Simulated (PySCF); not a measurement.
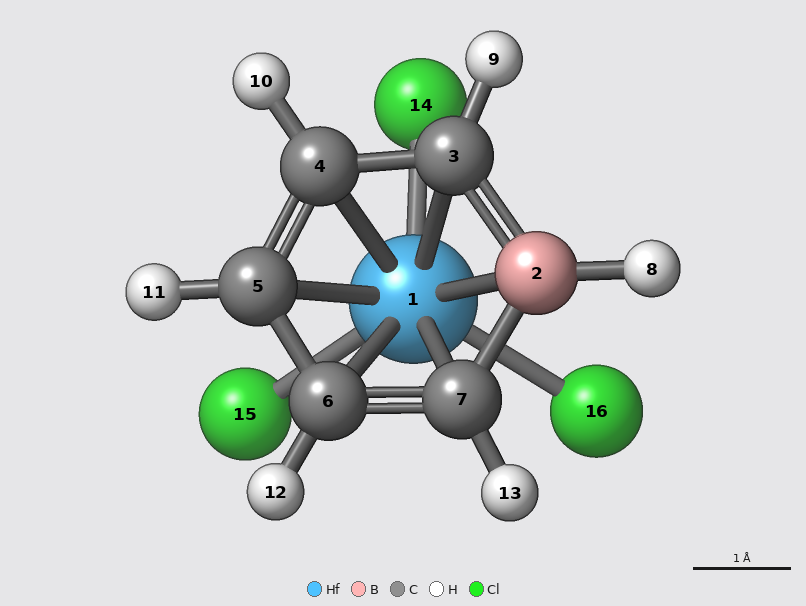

The atoms are numbered. The species is neutral and a spin singlet. Computed geometry: PBE0-D3(BJ)/def2-SVP optimisation. No frequency run is at hand to confirm it as a minimum.

Give these bond angles: Hf1–B2–C7, Hf1–B2–H8, Hf1–C4–C3, Hf1–C5–C6, Hf1–C6–C5, B2–Hf1–C3, B2–Hf1–C6, B2–C7–H13, C6–Hf1–Cl15, C6–C7–H13, C7–Hf1–Cl16, Cl14–Hf1–Cl15.

```tsv
angle	degrees
Hf1–B2–C7	69.6
Hf1–B2–H8	123.5
Hf1–C4–C3	74.9
Hf1–C5–C6	75.0
Hf1–C6–C5	73.0
B2–Hf1–C3	33.2
B2–Hf1–C6	57.5
B2–C7–H13	122.1
C6–Hf1–Cl15	84.6
C6–C7–H13	116.7
C7–Hf1–Cl16	84.6
Cl14–Hf1–Cl15	104.1
```

Timing: the PBE0-D3(BJ)/def2-SVP geometry optimisation behind this (16 atoms in its input) took 7.8 min of wall time on one thread of Arm Neoverse V1, with a peak memory of 0.99 GiB. The host was shared, so the time is rough.
